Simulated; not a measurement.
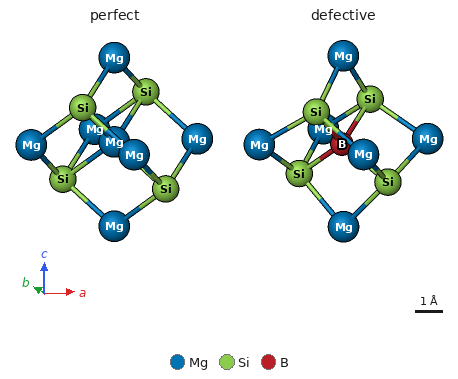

Left: perfect Mg2Si. Right: the same region with one point defect, after relaxing the atoms in a supercell of 96 sites. The picture is a ball-and-stick view of the atoms within 3.8 Å of one point, seen slightly off an axis.

Level of theory: DFT, PBEsol, PAW, plane waves. Settings: plane-wave cutoff 420 eV; k-point mesh 1 × 1 × 1; mesh shifted by (0.25, 0.25, 0.25); collinear spin. Fermi-Dirac smearing of 0.01 eV. The axes drawn are those of the host's conventional cell.

**What kind of defect was made?**

A magnesium atom is replaced by boron.

The charge state of the cell is 0.

**How does the lattice respond?**

In the host the Mg atom has 4 Si at 2.74 Å, 6 Mg at 3.16 Å; the B atom ends with 4 Si at 2.31 to 2.45 Å. Of the host's atoms, a silicon atom moves furthest from its site, by 0.41 Å. The B atom itself moves about 0.12 Å from where it was put, the exact value depending on how a shift of the host is counted. The cell's net moment is 0.99 μB.

Run time: the run behind this (96 atoms in its input, 3 SCF iterations) needed 7.3 s (wall time) on one NVIDIA GB200 GPU, with 8 threads of Arm Neoverse V2. The machine was shared, and the program was a development build.
